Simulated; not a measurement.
**Geometry relaxation, with input and output: CuO (part 1 of 2)**

The run: geometry relaxation of CuO (P6/mmm, 6 atoms in the cell). Method and program: DFT PBE, scalar-relativistic, plane waves, PAW, no spin polarisation.

The structure was built on a prototype by a generator; it need not be a known phase. It belongs to a series of runs on one base structure; here: CoSn type (P6/mmm, No. 191).

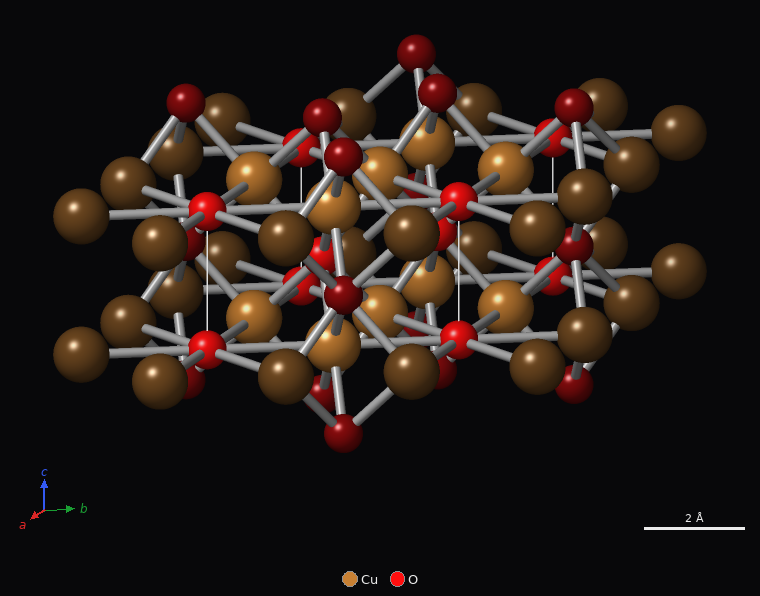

Fig. 1: The starting structure (ball-and-stick view of the cell of the calculation, seen slightly off an axis; neighbours outside the cell are drawn fainter). An atom can appear more than once, as a periodic image.

Summary:

```tsv
quantity	value
outcome	converged
space group (tolerance 0.01 Å)	P6/mmm (191)
electrons treated	75
free energy	−21570.5038 eV
Fermi energy	10.524 eV
gap on the k-point mesh	none (metallic)
pressure	0.00 GPa
final volume	64.81 Å³
largest force (length of the vector) at the end	under 0.001 eV/Å
final cell	a = 5.121 Å, b = 5.121 Å, c = 2.853 Å, α = 90.00°, β = 90.00°, γ = 120.00°
hardware	1 thread of Arm Neoverse V1, 24 GiB of memory available, shared host
wall time	3.2 min
peak memory	0.57 GiB
```

The run has no spin polarisation, so a magnetic state may lie lower.

The input:
```yaml
crystal:
  lattice:
    - [5.0913799402, 0.0, 0.0]
    - [-2.5456899701, 4.4092643685, 0.0]
    - [0.0, 0.0, 2.8758714858]
  atoms:
    - { symbol: Cu, position: [0.5, 0.0, 0.0] }
    - { symbol: Cu, position: [0.5, 0.5, 0.0] }
    - { symbol: Cu, position: [0.0, 0.5, 0.0] }
    - { symbol: O, position: [0.0, 0.0, 0.0] }
    - { symbol: O, position: [0.3333333333, 0.6666666667, 0.5] }
    - { symbol: O, position: [0.6666666667, 0.3333333333, 0.5] }
basis:
  ecutwfc: 420
kpoints:
  mp_grid: { grid: [12, 12, 14] }
hamiltonian:
  xc: pbe
scf:
  occupations: { method: gaussian, width: 0.1 }
output:
  forces: true
  stress: true
  eigenvalues: true
relax:
  adjacent_minimum: "off"
  f_tol: 0.01
  max_steps: 80
  cell: { stress_tol: 0.05 }
```

Launch command:
```bash
dft run input.yaml --threads 1 --pin off --max-ram 2560MiB --backend cpu --events-out ev --progress --plain --runs-dir out
```

What the program printed:
```
Engine: dft, aarch64-unknown-linux-gnu
Pseudopotentials: kind: paw
Pseudopotential: Cu, paw, valence charge 19, recommended cutoff 420 eV (normal), Cu.paw
Pseudopotential: O, paw, valence charge 6, recommended cutoff 420 eV (normal), O.paw
Functional definition: PBE
  parameter kappa = 0.804
  parameter beta = 0.06672455060314922
  exchange = pbe_x(kappa = kappa, mu = beta*pi^2/3)
  correlation = pbe_c(beta = beta)
Crystal: 6 atoms, lattice volume = 64.561 Å³
Basis set: ecut = 420 eV, 1263 PW (Γ), exchange–correlation on 72×72×40 points (8 copies of the dense FFT grid, shifted against one another)
Bands: 45, of which v1, the nominal top of the filled ones, is band 38 counted from 1 (37 counted from 0)
Symmetry: 24 space group operations
Space group: P6/mmm (ITA 191), of the structure as read, at distance tolerance 4.0e-5 Å
k-points: 152 of 2016
Non-local potential: Cu, projectors of the file, l = 0: 3, l = 1: 2, l = 2: 3, l = 3: 1
Non-local potential: O, projectors of the file, l = 0: 2, l = 1: 2, l = 2: 1
PAW form: soft (Blöchl's): semilocal exchange-correlation on the pseudo side does not see the compensation charge
PAW one-centre angular grid: Cu, 590 points (default); XC on 64 Gauss nodes
PAW one-centre angular grid: O, 110 points (default); XC on 64 Gauss nodes
Initial density: superposition of atomic densities (neutral atoms: chi_scale 0, normalization atom), corrected by the library's trained network
Initial wavefunctions: pseudopotential atomic-orbital guess
Functional: x = pbe(κ = 0.804, μ = 0.2195149727645171), c = pbe(β = 0.06672455060314922)
SCF iter   1: F=—  HF=-21570.506443 eV  |F-HF|=—  |Δ(HF+E_count)|=         —  Δρ=9.25e-3  dr2=5.39e-2  ethr=1.77e-3  ⟨swp⟩=5.1  Hψ=22927  notcnv=0  defer=48
preconditioner: auto → LDOS  [metal: Δε(μ)=0.007 eV  Ē_g=10.722 eV  σ=0.100 eV  W_gap=0.04  n_scr=26 (ndim 8)  ℏωp=33.0 eV  f_vac=0.077  D(μ)=4.41/eV (n_scr^D=44)  β→1.0]
SCF iter   2: F=—  HF=-21570.502088 eV  |F-HF|=—  |Δ(HF+E_count)|=   4.36e-3  Δρ=3.03e-3  dr2=6.02e-3  ethr=7.18e-5  ⟨swp⟩=1.6  Hψ=9523  notcnv=0  defer=97
SCF iter   3: F=—  HF=-21570.502553 eV  |F-HF|=—  |Δ(HF+E_count)|=   4.66e-4  Δρ=4.01e-3  dr2=7.74e-3  ethr=8.02e-6  ⟨swp⟩=2.0  Hψ=9919  notcnv=0  defer=97
SCF iter   4: F=—  HF=-21570.501495 eV  |F-HF|=—  |Δ(HF+E_count)|=   1.06e-3  Δρ=6.11e-4  dr2=1.19e-4  ethr=8.02e-6  ⟨swp⟩=2.0  Hψ=9278  notcnv=0  defer=97
SCF iter   5: F=—  HF=-21570.501490 eV  |F-HF|=—  |Δ(HF+E_count)|=   5.15e-6  Δρ=3.96e-4  dr2=8.84e-5  ethr=1.58e-7  ⟨swp⟩=2.0  Hψ=11890  notcnv=0  defer=97
SCF iter   6: F=—  HF=-21570.501413 eV  |F-HF|=—  |Δ(HF+E_count)|=   7.70e-5  Δρ=9.94e-5  dr2=6.00e-6  ethr=1.18e-7  ⟨swp⟩=1.0  Hψ=6623  notcnv=0  defer=97
SCF iter   7: F=—  HF=-21570.501413 eV  |F-HF|=—  |Δ(HF+E_count)|=   3.91e-7  Δρ=1.17e-5  dr2=1.23e-7  ethr=8.00e-9  ⟨swp⟩=1.9  Hψ=8646  notcnv=0  defer=97
SCF iter   8: F=-21570.501413 eV  HF=-21570.501413 eV  |F-HF|=1.12e-8  |Δ(HF+E_count)|=  7.17e-10  Δρ=3.24e-6  dr2=1.15e-8  ethr=1.33e-10  ⟨swp⟩=8.3  Hψ=23618  notcnv=0
SCF 1 converged in 8 iterations: F = -21570.501413 eV  dr2 = 1.15e-8
  greatest PAW one-centre occupation: 1.000 electrons in one spin orbital (limit 2), on the Cu atom at site 0 (counted from 0), in its partial waves of l = 0
relax step   1: F+E_penalty+E_count = -21570.50141253 eV  Δ(F+E_penalty+E_count) = +0.000e0 eV  max|allowed force component| = 5.551e-17 eV/Å  Δτ_max = 0.0000 Å  P = +0.199 GPa  Ω = 64.561 Å³  (8 SCF iters, dr2 threshold 1.00e-7 eV, accepted)
Crystal: 6 atoms, lattice volume = 64.636 Å³
Basis set: ecut = 420 eV, 1287 PW (Γ), exchange–correlation on 72×72×40 points (8 copies of the dense FFT grid, shifted against one another)
Initial density: handed on by an earlier stage of this run
Initial wavefunctions: those handed on with the density
iter 1 solved again at ethr=1.04e-6 eV; its pass at ethr=3.10e-3 eV (dr2=7.79e-4 eV) is discarded
SCF iter   1: F=—  HF=-21570.502206 eV  |F-HF|=—  |Δ(HF+E_count)|=         —  Δρ=1.26e-3  dr2=7.59e-4  ethr=1.04e-6  ⟨swp⟩=2.1  Hψ=27596  notcnv=0
preconditioner: auto → LDOS  [metal: Δε(μ)=0.004 eV  Ē_g=10.686 eV  σ=0.100 eV  W_gap=0.02  n_scr=26 (ndim 8)  ℏωp=33.0 eV  f_vac=0.079  D(μ)=4.54/eV (n_scr^D=44)  β→1.0]
SCF iter   2: F=—  HF=-21570.502170 eV  |F-HF|=—  |Δ(HF+E_count)|=   3.65e-5  Δρ=5.75e-4  dr2=9.17e-5  ethr=1.01e-6  ⟨swp⟩=2.0  Hψ=6992  notcnv=0
SCF iter   3: F=—  HF=-21570.502103 eV  |F-HF|=—  |Δ(HF+E_count)|=   6.70e-5  Δρ=5.29e-4  dr2=1.39e-4  ethr=1.22e-7  ⟨swp⟩=2.0  Hψ=12056  notcnv=0
SCF iter   4: F=—  HF=-21570.502083 eV  |F-HF|=—  |Δ(HF+E_count)|=   1.93e-5  Δρ=7.61e-5  dr2=3.71e-6  ethr=1.22e-7  ⟨swp⟩=2.0  Hψ=9656  notcnv=0
SCF iter   5: F=—  HF=-21570.502083 eV  |F-HF|=—  |Δ(HF+E_count)|=   2.61e-7  Δρ=3.99e-5  dr2=8.66e-7  ethr=4.95e-9  ⟨swp⟩=2.1  Hψ=9702  notcnv=0
SCF iter   6: F=-21570.502083 eV  HF=-21570.502083 eV  |F-HF|=7.97e-8  |Δ(HF+E_count)|=   5.88e-8  Δρ=1.34e-5  dr2=8.36e-8  ethr=8.00e-10  ⟨swp⟩=4.1  Hψ=20444  notcnv=0
SCF 2 converged in 6 iterations: F = -21570.502083 eV  dr2 = 8.36e-8
  greatest PAW one-centre occupation: 1.000 electrons in one spin orbital (limit 2), on the Cu atom at site 1 (counted from 0), in its partial waves of l = 0
relax step   2: F+E_penalty+E_count = -21570.50208289 eV  Δ(F+E_penalty+E_count) = -6.704e-4 eV  max|allowed force component| = 2.236e-17 eV/Å  Δτ_max = 0.0000 Å  P = +0.114 GPa  Ω = 64.636 Å³  energy of the carried Pulay correction = -3.555e-4 eV  (6 SCF iters, dr2 threshold 6.00e-7 eV, accepted)
Crystal: 6 atoms, lattice volume = 64.751 Å³
iter 1 solved again at ethr=5.41e-6 eV; its pass at ethr=3.10e-3 eV (dr2=4.06e-3 eV) is discarded
SCF iter   1: F=—  HF=-21570.503057 eV  |F-HF|=—  |Δ(HF+E_count)|=         —  Δρ=2.95e-3  dr2=4.04e-3  ethr=5.41e-6  ⟨swp⟩=1.1  Hψ=27744  notcnv=0
preconditioner: auto → LDOS  [metal: Δε(μ)=0.005 eV  Ē_g=10.673 eV  σ=0.100 eV  W_gap=0.03  n_scr=26 (ndim 8)  ℏωp=33.0 eV  f_vac=0.078  D(μ)=4.50/eV (n_scr^D=44)  β→1.0]
SCF iter   2: F=—  HF=-21570.502802 eV  |F-HF|=—  |Δ(HF+E_count)|=   2.55e-4  Δρ=1.32e-3  dr2=5.07e-4  ethr=5.38e-6  ⟨swp⟩=2.9  Hψ=10073  notcnv=0
SCF iter   3: F=—  HF=-21570.502721 eV  |F-HF|=—  |Δ(HF+E_count)|=   8.17e-5  Δρ=1.16e-3  dr2=6.93e-4  ethr=6.76e-7  ⟨swp⟩=2.2  Hψ=11956  notcnv=0
SCF iter   4: F=—  HF=-21570.502626 eV  |F-HF|=—  |Δ(HF+E_count)|=   9.45e-5  Δρ=1.99e-4  dr2=3.09e-5  ethr=6.76e-7  ⟨swp⟩=2.0  Hψ=9473  notcnv=0
SCF iter   5: F=—  HF=-21570.502624 eV  |F-HF|=—  |Δ(HF+E_count)|=   2.21e-6  Δρ=1.00e-4  dr2=5.39e-6  ethr=4.11e-8  ⟨swp⟩=2.5  Hψ=10297  notcnv=0
SCF iter   6: F=-21570.502623 eV  HF=-21570.502624 eV  |F-HF|=4.53e-7  |Δ(HF+E_count)|=   4.47e-7  Δρ=3.17e-5  dr2=4.55e-7  ethr=7.07e-10  ⟨swp⟩=3.1  Hψ=24721  notcnv=0
SCF 3 converged in 6 iterations: F = -21570.502623 eV  dr2 = 4.55e-7
  greatest PAW one-centre occupation: 1.000 electrons in one spin orbital (limit 2), on the Cu atom at site 2 (counted from 0), in its partial waves of l = 0
relax step   3: F+E_penalty+E_count = -21570.50262307 eV  Δ(F+E_penalty+E_count) = -5.402e-4 eV  max|allowed force component| = 1.850e-17 eV/Å  Δτ_max = 0.0000 Å  P = +0.085 GPa  Ω = 64.751 Å³  energy of the carried Pulay correction = -9.232e-4 eV  (6 SCF iters, dr2 threshold 5.30e-7 eV, accepted)
Crystal: 6 atoms, lattice volume = 64.867 Å³
iter 1 solved again at ethr=4.95e-8 eV; its pass at ethr=3.10e-3 eV (dr2=3.71e-5 eV) is discarded
SCF iter   1: F=—  HF=-21570.502123 eV  |F-HF|=—  |Δ(HF+E_count)|=         —  Δρ=2.78e-4  dr2=3.43e-5  ethr=4.95e-8  ⟨swp⟩=2.0  Hψ=26665  notcnv=0
preconditioner: auto → LDOS  [metal: Δε(μ)=0.006 eV  Ē_g=10.652 eV  σ=0.100 eV  W_gap=0.03  n_scr=26 (ndim 8)  ℏωp=32.9 eV  f_vac=0.078  D(μ)=4.55/eV (n_scr^D=44)  β→1.0]
SCF iter   2: F=—  HF=-21570.502079 eV  |F-HF|=—  |Δ(HF+E_count)|=   4.41e-5  Δρ=1.26e-4  dr2=8.23e-6  ethr=4.57e-8  ⟨swp⟩=2.0  Hψ=7780  notcnv=0
SCF iter   3: F=—  HF=-21570.502070 eV  |F-HF|=—  |Δ(HF+E_count)|=   8.82e-6  Δρ=7.46e-5  dr2=1.65e-6  ethr=1.10e-8  ⟨swp⟩=2.1  Hψ=10144  notcnv=0
SCF iter   4: F=—  HF=-21570.502069 eV  |F-HF|=—  |Δ(HF+E_count)|=   4.73e-7  Δρ=6.34e-5  dr2=1.99e-6  ethr=2.19e-9  ⟨swp⟩=2.0  Hψ=12538  notcnv=0
SCF iter   5: F=—  HF=-21570.502069 eV  |F-HF|=—  |Δ(HF+E_count)|=   1.84e-7  Δρ=3.86e-5  dr2=7.27e-7  ethr=2.19e-9  ⟨swp⟩=1.0  Hψ=6840  notcnv=0
SCF iter   6: F=—  HF=-21570.502069 eV  |F-HF|=—  |Δ(HF+E_count)|=   9.51e-8  Δρ=1.31e-5  dr2=1.01e-7  ethr=9.70e-10  ⟨swp⟩=2.0  Hψ=8727  notcnv=0
SCF iter   7: F=-21570.502069 eV  HF=-21570.502069 eV  |F-HF|=1.58e-9  |Δ(HF+E_count)|=   1.11e-8  Δρ=1.54e-6  dr2=1.68e-9  ethr=4.40e-11  ⟨swp⟩=4.0  Hψ=20843  notcnv=0
SCF 4 converged in 7 iterations: F = -21570.502069 eV  dr2 = 1.68e-9
relax step   4: F+E_penalty+E_count = -21570.50206893 eV  Δ(F+E_penalty+E_count) = +5.541e-4 eV  max|allowed force component| = 9.252e-18 eV/Å  Δτ_max = 0.0000 Å  P = -0.187 GPa  Ω = 64.867 Å³  energy of the carried Pulay correction = -1.440e-3 eV  (7 SCF iters, dr2 threshold 3.30e-8 eV, rejected (line search))
Crystal: 6 atoms, lattice volume = 64.786 Å³
iter 1 solved again at ethr=2.27e-8 eV; its pass at ethr=3.10e-3 eV (dr2=1.70e-5 eV) is discarded
SCF iter   1: F=—  HF=-21570.502533 eV  |F-HF|=—  |Δ(HF+E_count)|=         —  Δρ=1.88e-4  dr2=1.60e-5  ethr=2.27e-8  ⟨swp⟩=2.0  Hψ=26689  notcnv=0
preconditioner: auto → LDOS  [metal: Δε(μ)=0.007 eV  Ē_g=10.660 eV  σ=0.100 eV  W_gap=0.04  n_scr=26 (ndim 8)  ℏωp=32.9 eV  f_vac=0.078  D(μ)=4.54/eV (n_scr^D=44)  β→1.0]
SCF iter   2: F=—  HF=-21570.502494 eV  |F-HF|=—  |Δ(HF+E_count)|=   3.89e-5  Δρ=8.77e-5  dr2=4.02e-6  ethr=2.14e-8  ⟨swp⟩=1.8  Hψ=8464  notcnv=0
SCF iter   3: F=—  HF=-21570.502483 eV  |F-HF|=—  |Δ(HF+E_count)|=   1.13e-5  Δρ=5.32e-5  dr2=8.88e-7  ethr=5.36e-9  ⟨swp⟩=2.0  Hψ=10058  notcnv=0
SCF iter   4: F=—  HF=-21570.502482 eV  |F-HF|=—  |Δ(HF+E_count)|=   3.05e-7  Δρ=4.39e-5  dr2=9.53e-7  ethr=1.18e-9  ⟨swp⟩=2.0  Hψ=12550  notcnv=0
SCF iter   5: F=—  HF=-21570.502482 eV  |F-HF|=—  |Δ(HF+E_count)|=   9.11e-8  Δρ=2.53e-5  dr2=3.16e-7  ethr=1.18e-9  ⟨swp⟩=1.0  Hψ=6840  notcnv=0
SCF iter   6: F=—  HF=-21570.502482 eV  |F-HF|=—  |Δ(HF+E_count)|=   4.25e-8  Δρ=7.35e-6  dr2=3.27e-8  ethr=4.22e-10  ⟨swp⟩=2.5  Hψ=8976  notcnv=0
SCF iter   7: F=—  HF=-21570.502482 eV  |F-HF|=—  |Δ(HF+E_count)|=   3.59e-9  Δρ=8.92e-7  dr2=6.34e-10  ethr=4.36e-11  ⟨swp⟩=2.3  Hψ=8897  notcnv=0
SCF iter   8: F=-21570.502482 eV  HF=-21570.502482 eV  |F-HF|=1.46e-11  |Δ(HF+E_count)|=  3.64e-11  Δρ=2.12e-7  dr2=2.23e-11  ethr=1.00e-12  ⟨swp⟩=3.1  Hψ=24028  notcnv=0
SCF 5 converged in 8 iterations: F = -21570.502482 eV  dr2 = 2.23e-11
relax step   5: F+E_penalty+E_count = -21570.50248222 eV  Δ(F+E_penalty+E_count) = +1.408e-4 eV  max|allowed force component| = 5.513e-17 eV/Å  Δτ_max = 0.0000 Å  P = -0.001 GPa  Ω = 64.786 Å³  energy of the carried Pulay correction = -1.075e-3 eV  (8 SCF iters, accepted)
Initial wavefunctions: pseudopotential atomic-orbital guess (no wavefunctions were taken with the density)
iter 1 solved again at ethr=6.14e-8 eV; its pass at ethr=3.10e-3 eV (dr2=4.60e-5 eV) is discarded
SCF iter   1: F=—  HF=-21570.502384 eV  |F-HF|=—  |Δ(HF+E_count)|=         —  Δρ=4.64e-4  dr2=3.46e-6  ethr=6.14e-8  ⟨swp⟩=3.8  Hψ=40944  notcnv=0
preconditioner: auto → LDOS  [metal: Δε(μ)=0.006 eV  Ē_g=10.661 eV  σ=0.100 eV  W_gap=0.04  n_scr=26 (ndim 8)  ℏωp=32.9 eV  f_vac=0.078  D(μ)=4.54/eV (n_scr^D=44)  β→1.0]
SCF iter   2: F=—  HF=-21570.503792 eV  |F-HF|=—  |Δ(HF+E_count)|=   1.41e-3  Δρ=4.67e-5  dr2=1.12e-6  ethr=4.62e-9  ⟨swp⟩=2.0  Hψ=10703  notcnv=0
SCF iter   3: F=—  HF=-21570.503792 eV  |F-HF|=—  |Δ(HF+E_count)|=   1.42e-7  Δρ=1.75e-5  dr2=1.31e-7  ethr=1.49e-9  ⟨swp⟩=2.1  Hψ=9661  notcnv=0
SCF iter   4: F=—  HF=-21570.503792 eV  |F-HF|=—  |Δ(HF+E_count)|=   5.86e-8  Δρ=1.01e-5  dr2=4.18e-8  ethr=1.74e-10  ⟨swp⟩=2.2  Hψ=10779  notcnv=0
SCF iter   5: F=—  HF=-21570.503792 eV  |F-HF|=—  |Δ(HF+E_count)|=   1.19e-8  Δρ=9.31e-6  dr2=4.88e-8  ethr=5.57e-11  ⟨swp⟩=2.0  Hψ=12074  notcnv=0
SCF iter   6: F=—  HF=-21570.503792 eV  |F-HF|=—  |Δ(HF+E_count)|=   3.95e-9  Δρ=3.94e-6  dr2=9.41e-9  ethr=5.57e-11  ⟨swp⟩=1.0  Hψ=6840  notcnv=0
SCF iter   7: F=—  HF=-21570.503792 eV  |F-HF|=—  |Δ(HF+E_count)|=  4.77e-10  Δρ=5.33e-7  dr2=1.75e-10  ethr=1.25e-11  ⟨swp⟩=1.0  Hψ=6842  notcnv=0
SCF iter   8: F=-21570.503792 eV  HF=-21570.503792 eV  |F-HF|=0.00e0  |Δ(HF+E_count)|=  5.82e-11  Δρ=6.18e-8  dr2=1.57e-12  ethr=1.00e-12  ⟨swp⟩=4.1  Hψ=22320  notcnv=0
SCF 6 converged in 8 iterations: F = -21570.503792 eV  dr2 = 1.57e-12
relax step   6: F+E_penalty+E_count = -21570.50379215 eV  Δ(F+E_penalty+E_count) = -1.310e-3 eV  max|allowed force component| = 6.669e-17 eV/Å  Δτ_max = 0.0000 Å  P = +0.026 GPa  Ω = 64.786 Å³  stress off target by 5.71e-2 GPa  SCF on the basis re-selected at this cell (its energy is not comparable with the rows above)  (8 SCF iters)
basis re-selected at this cell: Δ(F+E_penalty+E_count) = -1.310e-3 eV, ΔP = +0.027 GPa vs the last step (what re-selecting the basis moved, of the pressure what is left beyond the Pulay correction that the steps carried, after the strain that the cell walked since its last selection, with what the two solves' SCF thresholds leave and, on support functions, any second-order correction that the steps lacked; it is no measure of the basis error at this ecutwfc). This SCF's stress stands 5.71e-2 GPa from its target on what of the cell is left free (relax.cell.stress_tol is 5.00e-2 GPa) and its largest allowed force component is 6.67e-17 eV/Å (relax.f_tol is 1.00e-2 eV/Å): not within both, so this SCF does not close the relaxation
Crystal: 6 atoms, lattice volume = 64.807 Å³
iter 1 solved again at ethr=5.72e-8 eV; its pass at ethr=3.10e-3 eV (dr2=4.29e-5 eV) is discarded
```
